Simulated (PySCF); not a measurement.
# Changing the system itself: SrBr⁻

How does SrBr⁻ answer to another spin, charge, distance or environment?

Program: PySCF 2.14.0. Level of theory: method and basis as typed in the scripts. These are calculated values, not measurements.

4 further runs of the same task are left out: 1 for a known fault of the program, 3 that didn't finish.

## Step 1: The system as given

SrBr⁻: 2 atoms, charge -1, spin multiplicity 1.

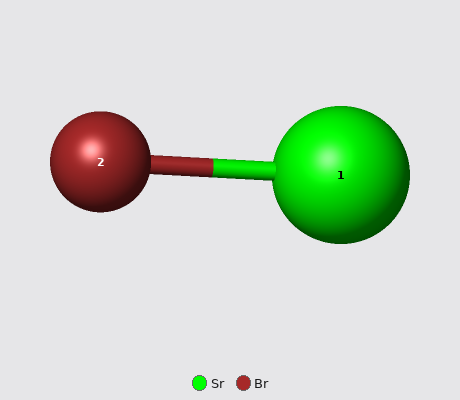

Start geometry, drawn with strontium green, bromine red; atoms are numbered from 1 in the order of the file.

## Step 2: The base run

input.py

```python
from pyscf import gto, scf

mol = gto.M(
    atom='Sr 0 0 0; Br 0 0 2.584',
    basis='ano-rcc-vdzp',
    charge=-1,
    spin=0,
    symmetry=True,
    verbose=4,
)
mf = scf.RHF(mol)
mf = mf.sfx2c1e()
mf.kernel()
mf.dip_moment()
print('orbital energies (hartree):', mf.mo_energy[..., max(0, mol.nelec[1]-3):mol.nelec[0]+3].round(4))
```

The run is started by

```
$ OMP_NUM_THREADS=1 python input.py
```

Its log is not repeated here.

It gives: E(SCF) = -5781.808640 Eh, 9 cycles.

The bond length is a typed value, not an optimised one. The dipole of an ion depends on the origin.

## Step 3: Bond 2.506 Å

Edit 1 changes bond length: 2.584 Å → 2.506 Å.

Changes to input.py since step 2:

```diff
@@ -3,3 +3,3 @@
 mol = gto.M(
-    atom='Sr 0 0 0; Br 0 0 2.584',
+    atom='Sr 0 0 0; Br 0 0 2.506',
     basis='ano-rcc-vdzp',
```

The run is started by

```
$ OMP_NUM_THREADS=1 python input.py
```

Standard output, cut to the lines that bear on the results:

```text
[lines on the frontier levels of each cycle are left out]
PySCF version 2.14.0

[INPUT] verbose = 4
[INPUT] num. atoms = 2
[INPUT] num. electrons = 74
[INPUT] charge = -1
[INPUT] spin (= nelec alpha-beta = 2S) = 0
[INPUT] symmetry True subgroup None
[INPUT] Mole.unit = angstrom
[INPUT] Symbol           X                Y                Z      unit          X                Y                Z       unit  Magmom
[INPUT]  1 Sr     0.000000000000   0.000000000000   0.000000000000 AA    0.000000000000   0.000000000000   0.000000000000 Bohr   0.0
[INPUT]  2 Br     0.000000000000   0.000000000000   2.506000000000 AA    0.000000000000   0.000000000000   4.735653668160 Bohr   0.0

nuclear repulsion = 280.848240432402
point group symmetry = Coov
symmetry origin: [0.         0.         2.27051888]
symmetry axis x: [1. 0. 0.]
symmetry axis y: [0. 1. 0.]
symmetry axis z: [0. 0. 1.]
num. orbitals of irrep A1 = 24
num. orbitals of irrep E1x = 13
num. orbitals of irrep E1y = 13
num. orbitals of irrep E2x = 4
num. orbitals of irrep E2y = 4
number of shells = 6
number of NR pGTOs = 266
number of NR cGTOs = 58
basis = ano-rcc-vdzp
ecp = {}

******** <class 'pyscf.x2c.sfx2c1e.sfX2C1eSymAdaptedRHF'> ********
method = sfX2C1eSymAdaptedRHF
initial guess = minao
damping factor = 0
level_shift factor = 0
DIIS = <class 'pyscf.scf.diis.CDIIS'>
diis_start_cycle = 1
diis_space = 8
diis_damp = 0
SCF conv_tol = 1e-09
SCF conv_tol_grad = None
SCF max_cycles = 50
direct_scf = True
direct_scf_tol = 1e-13

******** <class 'pyscf.x2c.sfx2c1e.SpinFreeX2CHelper'> ********
approx = 1e
xuncontract = 1
Freeze 0 electrons in irreps []
    74 free electrons in irreps A1 E1x E1y E2x E2y
Set gradient conv threshold to 3.16228e-05
Initial guess from minao.
init E= -5781.93396305851
cycle= 1 E= -5781.7607386724  delta_E= 0.173  |g|= 0.25  |ddm|= 1.86
cycle= 2 E= -5781.79236211119  delta_E= -0.0316  |g|= 0.126  |ddm|= 0.704
cycle= 3 E= -5781.79661017248  delta_E= -0.00425  |g|= 0.0175  |ddm|= 0.15
cycle= 4 E= -5781.79709529698  delta_E= -0.000485  |g|= 0.0058  |ddm|= 0.128
cycle= 5 E= -5781.79714613072  delta_E= -5.08e-05  |g|= 0.00127  |ddm|= 0.0486
cycle= 6 E= -5781.79714798336  delta_E= -1.85e-06  |g|= 0.00043  |ddm|= 0.00855
cycle= 7 E= -5781.79714819318  delta_E= -2.1e-07  |g|= 8.34e-05  |ddm|= 0.00274
cycle= 8 E= -5781.79714820245  delta_E= -9.27e-09  |g|= 2.12e-05  |ddm|= 0.000516
cycle= 9 E= -5781.79714820298  delta_E= -5.31e-10  |g|= 4.82e-06  |ddm|= 0.000147
Extra cycle  E= -5781.797148203  delta_E= -1.82e-11  |g|= 1.9e-06  |ddm|= 1.43e-05
converged SCF energy = -5781.797148203
Dipole moment(X, Y, Z, Debye):  0.00000, -0.00000, -2.05953
orbital energies (hartree): [-0.2417 -0.2417 -0.0124  0.1845  0.1845  0.2091]
```

Wall time 12 s (1 thread of Arm Neoverse N1, shared host).

Result: E(SCF) = -5781.797148 Eh (+0.3127 eV from the base), 9 cycles.

## Step 4: Bond 2.067 Å

Edit 2 changes bond length: 2.584 Å → 2.067 Å.

Changes to input.py since step 2:

```diff
@@ -3,3 +3,3 @@
 mol = gto.M(
-    atom='Sr 0 0 0; Br 0 0 2.584',
+    atom='Sr 0 0 0; Br 0 0 2.067',
     basis='ano-rcc-vdzp',
```

The run is started by

```
$ OMP_NUM_THREADS=1 python input.py
```

Standard output:

```text
PySCF version 2.14.0

[INPUT] verbose = 4
[INPUT] num. atoms = 2
[INPUT] num. electrons = 74
[INPUT] charge = -1
[INPUT] spin (= nelec alpha-beta = 2S) = 0
[INPUT] symmetry True subgroup None
[INPUT] Mole.unit = angstrom
[INPUT] Symbol           X                Y                Z      unit          X                Y                Z       unit  Magmom
[INPUT]  1 Sr     0.000000000000   0.000000000000   0.000000000000 AA    0.000000000000   0.000000000000   0.000000000000 Bohr   0.0
[INPUT]  2 Br     0.000000000000   0.000000000000   2.067000000000 AA    0.000000000000   0.000000000000   3.906063899476 Bohr   0.0

nuclear repulsion = 340.496221830479
point group symmetry = Coov
symmetry origin: [0.         0.         1.87277036]
symmetry axis x: [1. 0. 0.]
symmetry axis y: [0. 1. 0.]
symmetry axis z: [0. 0. 1.]
num. orbitals of irrep A1 = 24
num. orbitals of irrep E1x = 13
num. orbitals of irrep E1y = 13
num. orbitals of irrep E2x = 4
num. orbitals of irrep E2y = 4
number of shells = 6
number of NR pGTOs = 266
number of NR cGTOs = 58
basis = ano-rcc-vdzp
ecp = {}

******** <class 'pyscf.x2c.sfx2c1e.sfX2C1eSymAdaptedRHF'> ********
method = sfX2C1eSymAdaptedRHF
initial guess = minao
damping factor = 0
level_shift factor = 0
DIIS = <class 'pyscf.scf.diis.CDIIS'>
diis_start_cycle = 1
diis_space = 8
diis_damp = 0
SCF conv_tol = 1e-09
SCF conv_tol_grad = None
SCF max_cycles = 50
direct_scf = True
direct_scf_tol = 1e-13

******** <class 'pyscf.x2c.sfx2c1e.SpinFreeX2CHelper'> ********
approx = 1e
xuncontract = 1
Freeze 0 electrons in irreps []
    74 free electrons in irreps A1 E1x E1y E2x E2y
Set gradient conv threshold to 3.16228e-05
Initial guess from minao.
init E= -5782.39366624741
HOMO (A1) = -0.130842849607503  LUMO (E1y) = 0.0476959305027213  gap/eV = 4.85829
cycle= 1 E= -5781.57771898861  delta_E= 0.816  |g|= 0.267  |ddm|= 3.26
HOMO (A1) = 0.0106913062710139  LUMO (E1y) = 0.203943558614456  gap/eV = 5.25866
cycle= 2 E= -5781.61077686475  delta_E= -0.0331  |g|= 0.136  |ddm|= 0.785
HOMO (A1) = 0.00380884838259088  LUMO (E1y) = 0.196567898153082  gap/eV = 5.24524
cycle= 3 E= -5781.6156282822  delta_E= -0.00485  |g|= 0.0192  |ddm|= 0.226
HOMO (A1) = 0.000231239781404158  LUMO (E1y) = 0.192159979082804  gap/eV = 5.22265
cycle= 4 E= -5781.61618188582  delta_E= -0.000554  |g|= 0.00675  |ddm|= 0.153
HOMO (A1) = 0.000117422008734991  LUMO (E1y) = 0.190916542571618  gap/eV = 5.19191
cycle= 5 E= -5781.61624687977  delta_E= -6.5e-05  |g|= 0.00164  |ddm|= 0.054
HOMO (A1) = 0.000221815050189589  LUMO (E1y) = 0.190756674368309  gap/eV = 5.18472
cycle= 6 E= -5781.61625048175  delta_E= -3.6e-06  |g|= 0.000454  |ddm|= 0.0134
HOMO (A1) = 0.000223520861719173  LUMO (E1y) = 0.190723077931209  gap/eV = 5.18376
cycle= 7 E= -5781.61625072426  delta_E= -2.43e-07  |g|= 0.000125  |ddm|= 0.00309
HOMO (A1) = 0.000234835315865434  LUMO (E1y) = 0.190733885633878  gap/eV = 5.18374
cycle= 8 E= -5781.61625074483  delta_E= -2.06e-08  |g|= 4.83e-05  |ddm|= 0.000798
HOMO (A1) = 0.000232917135742694  LUMO (E1y) = 0.190731758808948  gap/eV = 5.18374
cycle= 9 E= -5781.61625074851  delta_E= -3.68e-09  |g|= 1.12e-05  |ddm|= 0.000496
HOMO (A1) = 0.000233912647845891  LUMO (E1y) = 0.190732546618048  gap/eV = 5.18373
cycle= 10 E= -5781.61625074866  delta_E= -1.5e-10  |g|= 1.45e-06  |ddm|= 9.33e-05
HOMO (A1) = 0.000233613185904202  LUMO (E1y) = 0.190732397564857  gap/eV = 5.18374
Extra cycle  E= -5781.61625074866  delta_E= 9.09e-13  |g|= 5.71e-07  |ddm|= 4.71e-06
converged SCF energy = -5781.61625074866
Dipole moment(X, Y, Z, Debye): -0.00000, -0.00000, -0.78605
orbital energies (hartree): [-2.744e-01 -2.337e-01  2.000e-04  1.907e-01  1.907e-01  2.096e-01]
```

Run time: 12 s. Hardware: 1 thread of Arm Neoverse N1, shared host.

Result: E(SCF) = -5781.616251 Eh (+5.2352 eV from the base), 10 cycles.

## Step 5: Electric field 0.005 a.u.

Edit 3 changes electric field: none → 0.005 a.u.; point-group symmetry: on → off.

Changes to input.py since step 2:

```diff
@@ -7,3 +7,2 @@
     spin=0,
-    symmetry=True,
     verbose=4,
@@ -12,2 +11,7 @@
 mf = mf.sfx2c1e()
+field = 0.005  # electric field along z, atomic units
+h = mf.get_hcore() + field*mol.intor('int1e_r')[2]
+mf.get_hcore = lambda *args: h
+e_nuc = mol.energy_nuc() - field*mol.atom_charges() @ mol.atom_coords()[:, 2]
+mf.energy_nuc = lambda *args: e_nuc
 mf.kernel()
```

The run is started by

```
$ OMP_NUM_THREADS=1 python input.py
```

Standard output, cut to the lines that bear on the results:

```text
[lines on the frontier levels of each cycle are left out]
PySCF version 2.14.0

[INPUT] verbose = 4
[INPUT] num. atoms = 2
[INPUT] num. electrons = 74
[INPUT] charge = -1
[INPUT] spin (= nelec alpha-beta = 2S) = 0
[INPUT] symmetry False subgroup None
[INPUT] Mole.unit = angstrom
[INPUT] Symbol           X                Y                Z      unit          X                Y                Z       unit  Magmom
[INPUT]  1 Sr     0.000000000000   0.000000000000   0.000000000000 AA    0.000000000000   0.000000000000   0.000000000000 Bohr   0.0
[INPUT]  2 Br     0.000000000000   0.000000000000   2.584000000000 AA    0.000000000000   0.000000000000   4.883052305876 Bohr   0.0

nuclear repulsion = 272.370623267647
number of shells = 6
number of NR pGTOs = 266
number of NR cGTOs = 58
basis = ano-rcc-vdzp
ecp = {}

******** <class 'pyscf.x2c.sfx2c1e.sfX2C1eRHF'> ********
method = sfX2C1eRHF
initial guess = minao
damping factor = 0
level_shift factor = 0
DIIS = <class 'pyscf.scf.diis.CDIIS'>
diis_start_cycle = 1
diis_space = 8
diis_damp = 0
SCF conv_tol = 1e-09
SCF conv_tol_grad = None
SCF max_cycles = 50
direct_scf = True
direct_scf_tol = 1e-13

******** <class 'pyscf.x2c.sfx2c1e.SpinFreeX2CHelper'> ********
approx = 1e
xuncontract = 1
Set gradient conv threshold to 3.16228e-05
Initial guess from minao.
init E= -5781.88626569652
cycle= 1 E= -5781.76857530892  delta_E= 0.118  |g|= 0.243  |ddm|= 1.58
cycle= 2 E= -5781.80149383595  delta_E= -0.0329  |g|= 0.12  |ddm|= 0.717
cycle= 3 E= -5781.80567142631  delta_E= -0.00418  |g|= 0.0189  |ddm|= 0.156
cycle= 4 E= -5781.80628016329  delta_E= -0.000609  |g|= 0.00596  |ddm|= 0.139
cycle= 5 E= -5781.80633901009  delta_E= -5.88e-05  |g|= 0.00119  |ddm|= 0.052
cycle= 6 E= -5781.80634057685  delta_E= -1.57e-06  |g|= 0.000415  |ddm|= 0.00705
cycle= 7 E= -5781.80634077628  delta_E= -1.99e-07  |g|= 7.68e-05  |ddm|= 0.00251
cycle= 8 E= -5781.8063407839  delta_E= -7.62e-09  |g|= 1.85e-05  |ddm|= 0.000429
cycle= 9 E= -5781.80634078427  delta_E= -3.75e-10  |g|= 3.88e-06  |ddm|= 0.000112
Extra cycle  E= -5781.80634078429  delta_E= -1.09e-11  |g|= 1.51e-06  |ddm|= 1.08e-05
converged SCF energy = -5781.80634078429
Dipole moment(X, Y, Z, Debye):  0.00000, -0.00000,  0.00165
orbital energies (hartree): [-0.2238 -0.2238 -0.02    0.182   0.182   0.214 ]
```

Wall time 12 s (1 thread of Arm Neoverse N1, shared host).

This run: E(SCF) = -5781.806341 Eh, 9 cycles.

## Step 6: Electric field 0.001 a.u.

Edit 4 changes electric field: none → 0.001 a.u.; point-group symmetry: on → off.

Changes to input.py since step 2:

```diff
@@ -7,3 +7,2 @@
     spin=0,
-    symmetry=True,
     verbose=4,
@@ -12,2 +11,7 @@
 mf = mf.sfx2c1e()
+field = 0.001  # electric field along z, atomic units
+h = mf.get_hcore() + field*mol.intor('int1e_r')[2]
+mf.get_hcore = lambda *args: h
+e_nuc = mol.energy_nuc() - field*mol.atom_charges() @ mol.atom_coords()[:, 2]
+mf.energy_nuc = lambda *args: e_nuc
 mf.kernel()
```

The run is started by

```
$ OMP_NUM_THREADS=1 python input.py
```

Standard output, cut to the lines that bear on the results:

```text
[lines on the frontier levels of each cycle are left out]
PySCF version 2.14.0

[INPUT] verbose = 4
[INPUT] num. atoms = 2
[INPUT] num. electrons = 74
[INPUT] charge = -1
[INPUT] spin (= nelec alpha-beta = 2S) = 0
[INPUT] symmetry False subgroup None
[INPUT] Mole.unit = angstrom
[INPUT] Symbol           X                Y                Z      unit          X                Y                Z       unit  Magmom
[INPUT]  1 Sr     0.000000000000   0.000000000000   0.000000000000 AA    0.000000000000   0.000000000000   0.000000000000 Bohr   0.0
[INPUT]  2 Br     0.000000000000   0.000000000000   2.584000000000 AA    0.000000000000   0.000000000000   4.883052305876 Bohr   0.0

nuclear repulsion = 272.370623267647
number of shells = 6
number of NR pGTOs = 266
number of NR cGTOs = 58
basis = ano-rcc-vdzp
ecp = {}

******** <class 'pyscf.x2c.sfx2c1e.sfX2C1eRHF'> ********
method = sfX2C1eRHF
initial guess = minao
damping factor = 0
level_shift factor = 0
DIIS = <class 'pyscf.scf.diis.CDIIS'>
diis_start_cycle = 1
diis_space = 8
diis_damp = 0
SCF conv_tol = 1e-09
SCF conv_tol_grad = None
SCF max_cycles = 50
direct_scf = True
direct_scf_tol = 1e-13

******** <class 'pyscf.x2c.sfx2c1e.SpinFreeX2CHelper'> ********
approx = 1e
xuncontract = 1
Set gradient conv threshold to 3.16228e-05
Initial guess from minao.
init E= -5781.88626569652
cycle= 1 E= -5781.77096950541  delta_E= 0.115  |g|= 0.248  |ddm|= 1.69
cycle= 2 E= -5781.80301242621  delta_E= -0.032  |g|= 0.124  |ddm|= 0.703
cycle= 3 E= -5781.80723143265  delta_E= -0.00422  |g|= 0.0179  |ddm|= 0.147
cycle= 4 E= -5781.80774422211  delta_E= -0.000513  |g|= 0.0058  |ddm|= 0.129
cycle= 5 E= -5781.80779651255  delta_E= -5.23e-05  |g|= 0.0012  |ddm|= 0.0492
cycle= 6 E= -5781.80779806989  delta_E= -1.56e-06  |g|= 0.000416  |ddm|= 0.00737
cycle= 7 E= -5781.8077982635  delta_E= -1.94e-07  |g|= 7.66e-05  |ddm|= 0.00254
cycle= 8 E= -5781.80779827137  delta_E= -7.87e-09  |g|= 1.81e-05  |ddm|= 0.00046
cycle= 9 E= -5781.80779827174  delta_E= -3.74e-10  |g|= 4.07e-06  |ddm|= 0.000118
Extra cycle  E= -5781.80779827176  delta_E= -1.36e-11  |g|= 1.6e-06  |ddm|= 1.19e-05
converged SCF energy = -5781.80779827176
Dipole moment(X, Y, Z, Debye):  0.00000, -0.00000, -1.88782
orbital energies (hartree): [-0.2343 -0.2343 -0.0155  0.1829  0.1829  0.2102]
```

It took 12 s on 1 thread of Arm Neoverse N1, shared host.

This run: E(SCF) = -5781.807798 Eh, 9 cycles.

## Step 7: Charge +0 (doublet, UHF)

Edit 5 changes charge: -1 → 0; spin (2S): 0 → 1; SCF type: RHF → UHF.

input.py

```python
from pyscf import gto, scf

mol = gto.M(
    atom='Sr 0 0 0; Br 0 0 2.584',
    basis='ano-rcc-vdzp',
    charge=0,
    spin=1,
    symmetry=True,
    verbose=4,
)
mf = scf.UHF(mol)
mf = mf.sfx2c1e()
mf.kernel()
mf.dip_moment()
print('orbital energies (hartree):', [e[max(0, n-3):n+3].round(4) for e, n in zip(mf.mo_energy, mol.nelec)])
```

The run is started by

```
$ OMP_NUM_THREADS=1 python input.py
```

Standard output:

```text
[lines on the frontier levels of each cycle are left out]
PySCF version 2.14.0

[INPUT] verbose = 4
[INPUT] num. atoms = 2
[INPUT] num. electrons = 73
[INPUT] charge = 0
[INPUT] spin (= nelec alpha-beta = 2S) = 1
[INPUT] symmetry True subgroup None
[INPUT] Mole.unit = angstrom
[INPUT] Symbol           X                Y                Z      unit          X                Y                Z       unit  Magmom
[INPUT]  1 Sr     0.000000000000   0.000000000000   0.000000000000 AA    0.000000000000   0.000000000000   0.000000000000 Bohr   0.0
[INPUT]  2 Br     0.000000000000   0.000000000000   2.584000000000 AA    0.000000000000   0.000000000000   4.883052305876 Bohr   0.0

nuclear repulsion = 272.370623267647
point group symmetry = Coov
symmetry origin: [0.         0.         2.34118946]
symmetry axis x: [1. 0. 0.]
symmetry axis y: [0. 1. 0.]
symmetry axis z: [0. 0. 1.]
num. orbitals of irrep A1 = 24
num. orbitals of irrep E1x = 13
num. orbitals of irrep E1y = 13
num. orbitals of irrep E2x = 4
num. orbitals of irrep E2y = 4
number of shells = 6
number of NR pGTOs = 266
number of NR cGTOs = 58
basis = ano-rcc-vdzp
ecp = {}

******** <class 'pyscf.x2c.sfx2c1e.sfX2C1eSymAdaptedUHF'> ********
method = sfX2C1eSymAdaptedUHF
initial guess = minao
damping factor = 0
level_shift factor = 0
DIIS = <class 'pyscf.scf.diis.CDIIS'>
diis_start_cycle = 1
diis_space = 8
diis_damp = 0
SCF conv_tol = 1e-09
SCF conv_tol_grad = None
SCF max_cycles = 50
direct_scf = True
direct_scf_tol = 1e-13
number electrons alpha = 37  beta = 36

******** <class 'pyscf.x2c.sfx2c1e.SpinFreeX2CHelper'> ********
approx = 1e
xuncontract = 1
Freeze 0 electrons in irreps []
    73 free electrons in irreps A1 E1x E1y E2x E2y
Set gradient conv threshold to 3.16228e-05
init E= -5781.88626569652

cycle= 1 E= -5781.76982044102  delta_E= 0.116  |g|= 0.167  |ddm|= 1.39
cycle= 2 E= -5781.79737171992  delta_E= -0.0276  |g|= 0.0739  |ddm|= 0.412
cycle= 3 E= -5781.80148165843  delta_E= -0.00411  |g|= 0.0164  |ddm|= 0.135
cycle= 4 E= -5781.80270278117  delta_E= -0.00122  |g|= 0.00762  |ddm|= 0.138
cycle= 5 E= -5781.80303611321  delta_E= -0.000333  |g|= 0.00236  |ddm|= 0.0953
cycle= 6 E= -5781.80306511544  delta_E= -2.9e-05  |g|= 0.000818  |ddm|= 0.0291
cycle= 7 E= -5781.80306742278  delta_E= -2.31e-06  |g|= 0.000207  |ddm|= 0.00793
cycle= 8 E= -5781.80306755872  delta_E= -1.36e-07  |g|= 6.14e-05  |ddm|= 0.0015
cycle= 9 E= -5781.80306757063  delta_E= -1.19e-08  |g|= 1.91e-05  |ddm|= 0.000514
cycle= 10 E= -5781.80306757152  delta_E= -8.89e-10  |g|= 4.72e-06  |ddm|= 9.37e-05
Extra cycle  E= -5781.80306757156  delta_E= -4.27e-11  |g|= 2.48e-06  |ddm|= 9.36e-06
converged SCF energy = -5781.80306757156  <S^2> = 0.75055022  2S+1 = 2.0005501
Dipole moment(X, Y, Z, Debye):  0.00000,  0.00000, -4.66681
orbital energies (hartree): [array([-0.376 , -0.376 , -0.2052,  0.0238,  0.0238,  0.0594]), array([-0.3943, -0.376 , -0.376 ,  0.0014,  0.0598,  0.0598])]
```

Run time: 12 s. Hardware: 1 thread of Arm Neoverse N1, shared host.

Result: E(SCF) = -5781.803068 Eh (+0.1516 eV from the base), 10 cycles, ⟨S²⟩ = 0.751, μ = 4.67 D.

## Step 8: All runs together

| run | E(SCF) (hartree) | from base (eV) | cycles | gap, α spin (eV) | SCF dipole (D) |
| --- | --- | --- | --- | --- | --- |
| base | -5781.808640 | 0 | 9 | 5.38 | n/a |
| bond 2.506 Å | -5781.797148 | +0.3127 | 9 | 5.36 | n/a |
| bond 2.067 Å | -5781.616251 | +5.2352 | 10 | 5.18 | n/a |
| electric field 0.005 a.u. | -5781.806341 | not comparable | 9 | 5.50 | n/a |
| electric field 0.001 a.u. | -5781.807798 | not comparable | 9 | 5.40 | n/a |
| charge +0 (doublet, UHF) | -5781.803068 | +0.1516 | 10 | 6.23 | 4.67 |

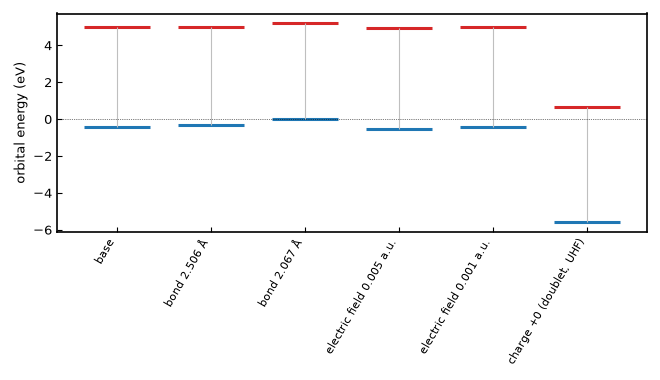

Frontier levels by run: filled blue, empty red. Open-shell runs show the α spin alone.

Of the runs whose energies can be compared, “bond 2.067 Å” moves the SCF energy most (+5.235 eV). At the SCF level, going to the doublet with one electron fewer costs 0.15 eV at fixed geometry, against 0.40 eV for the negative of the highest filled level.
